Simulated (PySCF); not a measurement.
## Run report: CH16O4Si6, NMR shielding calculation

- system: CH16O4Si6
- method: GIAO PBE0/6-31G* NMR shielding, non-relativistic, gas phase (PySCF 2.14.0)

The geometry comes from this level: GFN2-xTB. Figures and captions count atoms from 1; the log counts them from 0 in places.

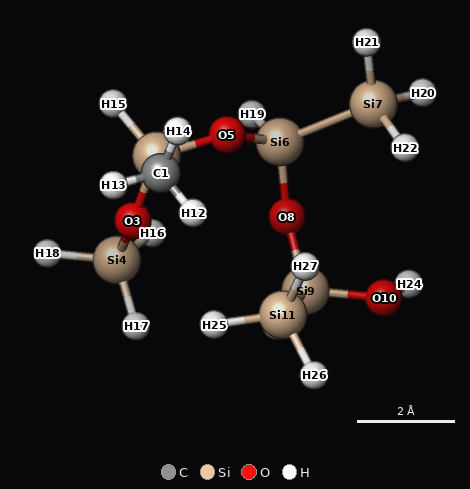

**Figure 1.** The structure (ball-and-stick view, seen at a tilt; atoms are numbered from 1 in the order of the input).

### Input file
```
{"job": {"xc": "PBE0", "basis": "6-31G*", "kind": "nmr", "pop": false}, "charge": 0, "multiplicity": 1}
C      0.764355    -1.696763     2.535173
Si     1.721530    -1.016259     1.059245
O      1.876996     0.585317     1.249735
Si     2.356608     2.031660     0.706350
O      0.907760    -1.349852    -0.298593
Si     0.421795    -0.780113    -1.744309
Si    -1.220160    -2.234248    -2.397304
O     -0.165807     0.718787    -1.578335
Si    -1.273620     1.722232    -0.915971
O     -2.644367     1.617646    -1.793222
Si    -1.964983     1.082014     1.170026
H     -0.211170    -1.230595     2.640442
H      1.314524    -1.523929     3.454065
H      0.615847    -2.766900     2.434481
H      3.057356    -1.579587     0.871515
H      2.443884     2.042157    -0.751933
H      1.349781     2.958815     1.222296
H      3.679882     2.258595     1.293486
H      1.619743    -0.528086    -2.550735
H     -1.546995    -2.058125    -3.823213
H     -0.859751    -3.651801    -2.253048
H     -2.509548    -2.085403    -1.699576
H     -0.626349     3.015779    -1.170392
H     -2.654982     1.680915    -2.745773
H     -0.975098     1.349231     2.221532
H     -3.174005     1.809040     1.588239
H     -2.323121    -0.344104     1.287983
```

The first line tells a small driver script what to run in PySCF; the rest is the geometry in Å.

Launched with:
```bash
OMP_NUM_THREADS=1 python <driver script> task.json out
```

### Log
```
coarse grid: 25096 points
cycle   1  E = -2084.4178494941  dE =  1.205e+00  |g| = 1.360e+00  |ddm| = 4.709e+00
cycle   2  E = -2083.9128937738  dE =  5.050e-01  |g| = 2.092e+00  |ddm| = 2.936e+00
cycle   3  E = -2084.7644426312  dE = -8.515e-01  |g| = 1.230e-01  |ddm| = 2.049e+00
cycle   4  E = -2084.7670165293  dE = -2.574e-03  |g| = 7.163e-02  |ddm| = 1.931e-01
cycle   5  E = -2084.7681687063  dE = -1.152e-03  |g| = 1.779e-02  |ddm| = 7.229e-02
cycle   6  E = -2084.7682295262  dE = -6.082e-05  |g| = 4.212e-03  |ddm| = 1.771e-02
cycle   7  E = -2084.7682332936  dE = -3.767e-06  |g| = 1.057e-03  |ddm| = 4.405e-03
final grid: 213552 points
cycle   8  E = -2084.6276063382  dE = -1.391e-05  |g| = 9.990e-03  |ddm| = 2.174e-02
cycle   9  E = -2084.6275855968  dE =  2.074e-05  |g| = 1.437e-02  |ddm| = 1.854e-02
cycle  10  E = -2084.6276266743  dE = -4.108e-05  |g| = 8.680e-04  |ddm| = 1.123e-02
cycle  11  E = -2084.6276268537  dE = -1.794e-07  |g| = 9.450e-05  |ddm| = 8.625e-04
cycle  12  E = -2084.6276268554  dE = -1.724e-09  |g| = 5.890e-05  |ddm| = 1.540e-04
cycle  13  E = -2084.6276268561  dE = -6.753e-10  |g| = 1.690e-05  |ddm| = 6.265e-05
```

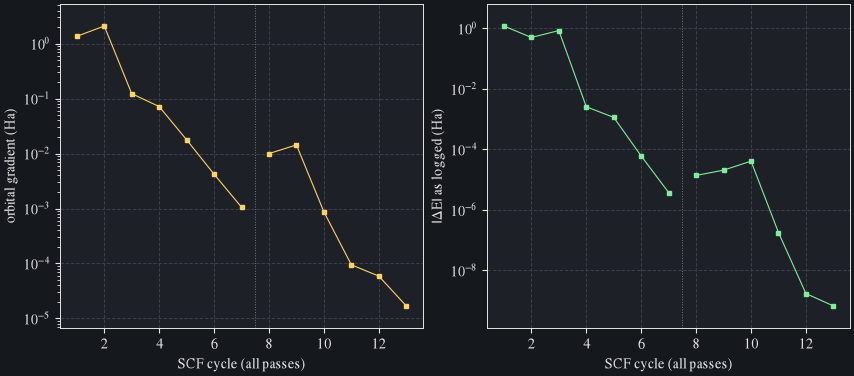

**Figure 2.** Convergence of the self-consistent field: orbital gradient and size of the energy change against the SCF cycle. The dotted line marks the change from a coarse to the final integration grid. The first 7 cycles use a coarse grid, the final grid takes over at cycle 8, and the field converges after 13 cycles in all.

```
converged SCF energy = -2084.6276268561

GIAO shielding tensors (ppm)
atom      isotropic    diamagn.    paramagn.     s11        s22        s33       span
  0 C      193.120     254.855     -61.735    188.246    188.993    202.122     13.876
  1 Si     432.612     884.837    -452.225    407.565    420.948    469.321     61.756
  2 O      287.212     399.340    -112.128    229.484    291.416    340.734    111.250
  3 Si     430.196     883.351    -453.155    400.596    404.293    485.699     85.103
  4 O      230.978     403.224    -172.246    166.661    230.003    296.270    129.610
  5 Si     419.286     885.436    -466.150    396.588    415.062    446.210     49.623
  6 Si     504.029     884.111    -380.082    490.807    504.833    516.446     25.639
  7 O      220.791     403.500    -182.708    165.797    190.856    305.722    139.925
  8 Si     410.981     882.425    -471.444    384.749    410.327    437.866     53.117
  9 O      278.008     389.302    -111.294    229.940    284.750    319.333     89.392
 10 Si     498.976     886.523    -387.547    490.202    501.337    505.388     15.186
 11 H       31.950      35.503      -3.553     26.904     30.953     37.992     11.089
 12 H       32.460      30.166       2.294     28.159     29.699     39.522     11.363
 13 H       32.435      31.616       0.819     28.111     30.106     39.089     10.978
 14 H       26.890      30.210      -3.320     23.627     23.734     33.309      9.682
 15 H       26.772      32.883      -6.110     23.059     26.793     30.465      7.405
 16 H       26.976      32.651      -5.674     23.369     26.329     31.231      7.862
 17 H       26.909      29.169      -2.261     22.900     24.939     32.888      9.988
 18 H       26.271      31.542      -5.271     23.090     23.630     32.091      9.001
 19 H       29.063      29.749      -0.686     25.683     26.894     34.613      8.930
 20 H       28.970      30.478      -1.509     25.321     27.034     34.554      9.232
 21 H       28.607      32.737      -4.130     25.180     28.212     32.430      7.250
 22 H       26.256      31.664      -5.408     22.415     24.653     31.700      9.285
 23 H       30.241      28.541       1.700     22.761     25.852     42.112     19.351
 24 H       28.704      35.133      -6.429     25.212     28.459     32.442      7.229
 25 H       28.782      30.810      -2.028     25.179     26.325     34.841      9.662
 26 H       28.527      35.463      -6.936     26.018     27.699     31.865      5.847
```

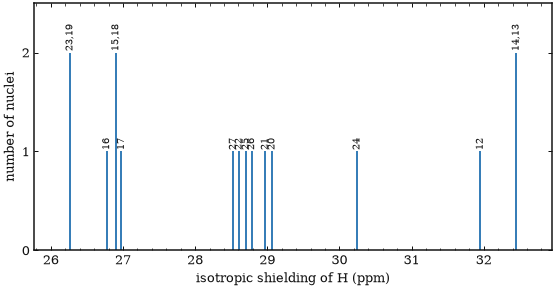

**Figure 3.** Isotropic shieldings of the hydrogen nuclei in this fixed geometry, labelled by atom number; shielding grows to the right, so chemical shift grows to the left. The least shielded is H23 (26.3 ppm), the most shielded H13 (32.5 ppm).

### Key numbers

| quantity | value |
| --- | --- |
| outcome | converged |
| total energy | −2084.627627 hartree |
| HOMO | −7.73 eV |
| LUMO | −0.12 eV |
| dipole moment | 1.08 D |
| isotropic shielding, C | 193.1 ppm |
| isotropic shielding, Si | 411.0 to 504.0 ppm |
| isotropic shielding, O | 220.8 to 287.2 ppm |
| isotropic shielding, H | 26.3 to 32.5 ppm |
| hardware | 1 CPU thread, shared host |
| wall time | 55 s |
| peak memory | 1.3 GiB |

Hardware: one thread of AMD EPYC 7B13. The machine was shared with other jobs.
